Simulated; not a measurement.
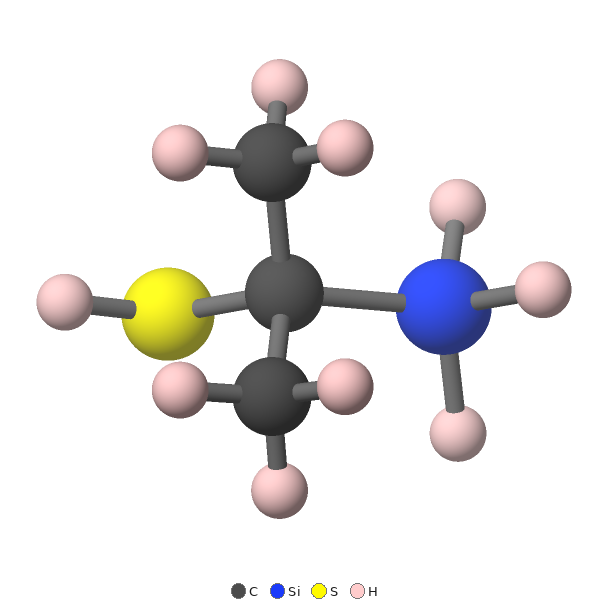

The geometry was computed by an optimisation with PBE0-D4/def2-TZVP. No frequency run is at hand to confirm it as a minimum.

Draw it as a skeletal formula.

SMILES: CC(C)([SiH3])S

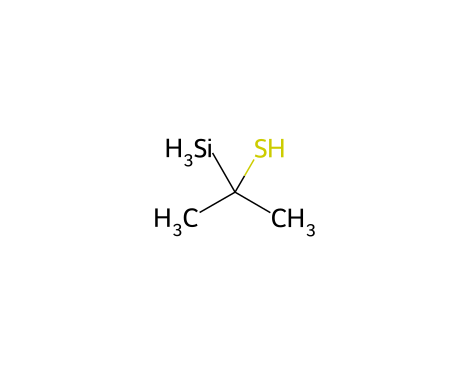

Time and hardware: the PBE0-D4/def2-TZVP relaxation behind this needed 15 s of wall time on one NVIDIA H100 GPU, with 2 threads of AMD EPYC 7R13. Shared host and GPU; development build.
